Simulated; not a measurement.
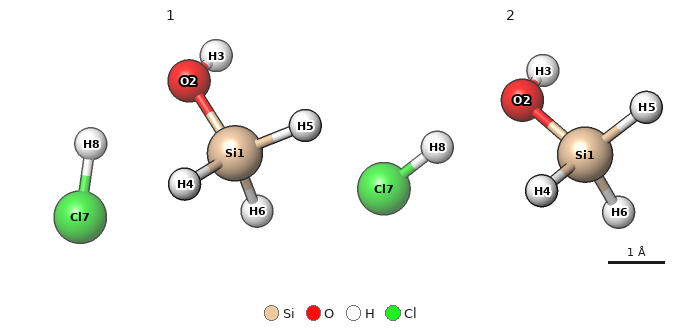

Two geometries of SiH5OCl, drawn at one scale. One is the start of a relaxation, the other its converged end. The picture is a ball-and-stick view, seen at a tilt.

Computed with RKS revPBE/def2-SVP. (no spin polarisation; force threshold 0.03 eV/Å; at most 50 steps)

Question: Which one is relaxed?

Answer: Structure 2 is the relaxed one. The run was meant to prepare an end point of a later path (reaction) calculation, from a guessed geometry; whether the relaxed structure still is that end point isn't judged here. After 9 geometry steps the energy has fallen by 3.85 kcal/mol. The largest force component goes from 0.78 to 0.02 eV/Å. The atom that moves furthest after the best rigid fit is Cl7 (0.93 Å). By element the largest moves are Cl 0.93 Å, H 0.44 Å, O 0.37 Å, Si 0.21 Å. Among the contacts that change: Cl7–H8 1.340 → 1.319 Å, Si1–O2 1.693 → 1.710 Å, Si1–H5 1.513 → 1.506 Å.

Limits of the set-up: the start holds two separate molecules, 2.2 Å apart at their closest, whose relative position is a soft coordinate and is computed without a dispersion correction.

Cost: a run of the revPBE/def2-SVP relaxation behind this (8 atoms in its input) needed 18 s of wall time on 2 threads of Intel Xeon Platinum 8259CL (Skylake/Cascade Lake), with a peak memory of 0.16 GiB. The host was shared, and the program was a development build.
